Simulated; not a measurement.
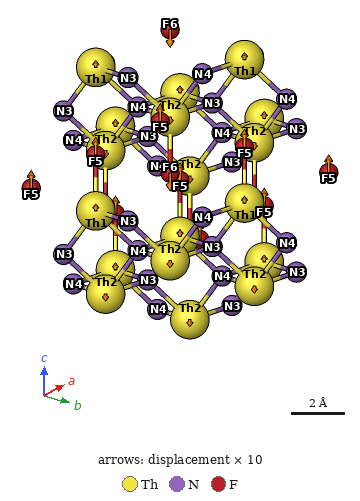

A relaxation of a crystal of ThNF (built on the PbFCl type) (coarse preliminary run). The starting structure is drawn; orange arrows show the displacements (the part carried along by the change of the cell is left out), 10 times their true length.

Style: ball-and-stick. Shown: the atoms within 5.8 Å of the atom that moves most (axes of the cell of the calculation), from a free direction.

Case: volume 16.328 Å^3/atom.

Level of theory: DFT PBEsol, scalar-relativistic, plane waves, PAW.

Input file:
```yaml
crystal:
  lattice:
    - [4.0519392699, 0.0, 0.0]
    - [0.0, 4.0519392699, 0.0]
    - [0.0, 0.0, 5.9671116626]
  atoms:
    - { symbol: Th, position: [0.5, 0.0, 0.1872496466] }
    - { symbol: Th, position: [0.0, 0.5, 0.8127503534] }
    - { symbol: "N", position: [0.0, 0.0, 0.0] }
    - { symbol: "N", position: [0.5, 0.5, 0.0] }
    - { symbol: F, position: [0.5, 0.0, 0.5774477265] }
    - { symbol: F, position: [0.0, 0.5, 0.4225522735] }
basis:
  ecutwfc: 420
  ecutrho_ratio: 4
kpoints:
  mp_grid: { grid: [6, 6, 4] }
hamiltonian:
  xc: pbesol
scf:
  occupations: { method: gaussian, width: 0.05 }
output:
  forces: true
  stress: true
  eigenvalues: true
relax:
  f_tol: 0.04
  max_steps: 40
  cell: { stress_tol: 0.4, fix: [volume] }
```

**Which element moves most?**

Fluorine: up to 0.077 Å, against 0.032 Å for thorium.

**What did the optimiser do to the structure, and how much energy did it gain?**

The energy falls by 10.1 meV per atom in 3 accepted moves (5 points after the start). The largest force component goes from 0.76 to 0.0086 eV/Å. Pressure: 1.74 GPa at the start and −2.06 GPa at the end. The line search rejected the trial step at point 1 of the run. At 1 point the geometry stayed and the basis and grid were re-selected for the new cell (energy shift of less than 0.05 meV per atom at most each time). The largest moves relative to the cell, 0.077 Å, are those of F5 and F6. F5 goes along +c. By element the largest moves are F 0.077 Å, Th 0.032 Å. N stays in place. The drawn cell changes at constant volume: a = b 4.052 → 4.035 Å (−0.4 %), c 5.967 → 6.017 Å (+0.8 %). Among the contacts that change: Th1–F5 2.328 → 2.393 Å, Th1–N3 2.314 → 2.326 Å. The space group stays P4/nmm (No. 129). The run took about 80 core-seconds on a shared host.
